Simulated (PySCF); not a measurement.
Run report: C4H4, spin–spin coupling calculation

- system: C4H4 (1-buten-3-yne), SMILES C#CC=C
- method: PBE/MINI indirect spin-spin coupling, non-relativistic, gas phase (PySCF 2.14.0)

The geometry comes from this level: GFN2-xTB. It belongs to a series of runs on one base structure; here: PBE/MINI; grid level 1; aux def2-universal-jkfit.

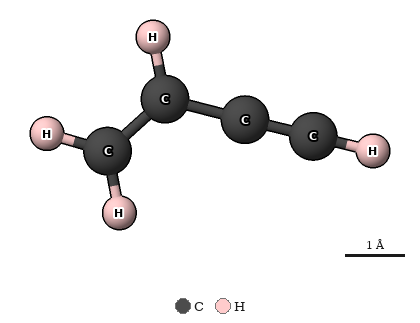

The structure (ball-and-stick view, seen on its broad side).

## Results in brief

```tsv
quantity	value
outcome	converged
total energy	−153.207295 hartree
HOMO	−8.55 eV
LUMO	−4.05 eV
dipole moment	0.34 D
hardware	1 CPU thread, shared host
wall time	5.1 s
peak memory	0.5 GiB
```

## Remarks

Settings chosen away from the usual ones: PBE/MINI; grid level 1; aux def2-universal-jkfit.

## Input file
```
{"job": {"kind": "j", "xc": "PBE", "basis": "MINI", "scf": {"aux": "def2-universal-jkfit"}, "grid": 1}, "charge": 0, "multiplicity": 1}
C      0.812391     0.396176     1.915114
C      0.150815     0.223003     0.927959
C     -0.640806     0.022973    -0.222558
C     -0.142250    -0.353488    -1.394070
H      1.390562     0.548392     2.776936
H     -1.701600     0.199760    -0.090939
H      0.912311    -0.530114    -1.526583
H     -0.772366    -0.497289    -2.254944
```

The first line tells a small driver script what to run in PySCF; the rest is the geometry in Å.

Run as:
```bash
OMP_NUM_THREADS=1 python <driver script> task.json out
```

## What the program printed
```
final grid: 30608 points
cycle   1  E = -153.2033217984  dE =  5.590e-01  |g| = 1.025e-01  |ddm| = 4.687e+00
cycle   2  E = -153.2015787542  dE =  1.743e-03  |g| = 1.294e-01  |ddm| = 3.784e-01
cycle   3  E = -153.2057365359  dE = -4.158e-03  |g| = 6.573e-02  |ddm| = 2.605e-01
cycle   4  E = -153.2072569455  dE = -1.520e-03  |g| = 1.081e-02  |ddm| = 1.024e-01
cycle   5  E = -153.2072460912  dE =  1.085e-05  |g| = 1.152e-02  |ddm| = 2.907e-02
cycle   6  E = -153.2072945638  dE = -4.847e-05  |g| = 4.067e-04  |ddm| = 1.765e-02
cycle   7  E = -153.2072946455  dE = -8.166e-08  |g| = 6.157e-05  |ddm| = 9.137e-04
cycle   8  E = -153.2072946469  dE = -1.438e-09  |g| = 8.511e-06  |ddm| = 1.218e-04
cycle   9  E = -153.2072946469  dE = -2.643e-11  |g| = 6.989e-07  |ddm| = 1.651e-05
converged SCF energy = -153.2072946469

Indirect spin-spin couplings (Hz)
  i      j    bonds     total        FC       PSO       DSO        SD
  0 C    1 C    1    106.491    93.643     4.633     0.132     8.083
  0 C    2 C    2      1.974     3.215    -0.338    -0.142    -0.760
  0 C    3 C    3      4.354     3.965    -0.844    -0.093     1.327
  0 C    4 H    1    139.089   138.879    -0.923     0.772     0.360
  0 C    5 H    3      2.804     3.185     0.190    -0.462    -0.109
  0 C    6 H    4     -1.181    -0.628    -0.318    -0.173    -0.062
  0 C    7 H    4     -0.886    -0.124    -0.176    -0.404    -0.182
  1 C    2 C    1     51.551    53.660    -2.792     0.239     0.445
  1 C    3 C    2     -4.498    -4.002    -0.006    -0.041    -0.449
  1 C    4 H    2     12.525     9.983     3.387    -1.102     0.257
  1 C    5 H    2     -3.049    -2.728    -0.204    -0.206     0.089
  1 C    6 H    3      4.450     4.378     0.082     0.030    -0.040
  1 C    7 H    3      8.355     8.546     0.109    -0.469     0.169
  2 C    3 C    1     41.735    47.487    -8.664     0.167     2.745
  2 C    4 H    3      1.257     1.721    -0.069    -0.485     0.090
  2 C    5 H    1     89.940    88.373     0.295     0.999     0.274
  2 C    6 H    2     -6.308    -4.086    -1.614    -0.472    -0.135
  2 C    7 H    2     -3.867    -1.649    -1.594    -0.475    -0.148
  3 C    4 H    4     -2.320    -1.551    -0.322    -0.328    -0.119
  3 C    5 H    2     -6.139    -3.905    -1.640    -0.525    -0.069
  3 C    6 H    1     86.231    85.409    -0.372     0.783     0.411
  3 C    7 H    1     87.072    86.291    -0.359     0.758     0.382
  4 H    5 H    4     -2.352    -1.064     0.205    -1.567     0.075
  4 H    6 H    5     -0.607     0.384    -0.057    -0.815    -0.119
  4 H    7 H    5     -0.643     0.354     0.078    -1.277     0.202
  5 H    6 H    3      7.070     9.743     0.170    -3.158     0.314
  5 H    7 H    3      4.259     5.260    -0.282    -0.711    -0.008
  6 H    7 H    2     -5.484    -3.474     0.777    -3.128     0.341
```
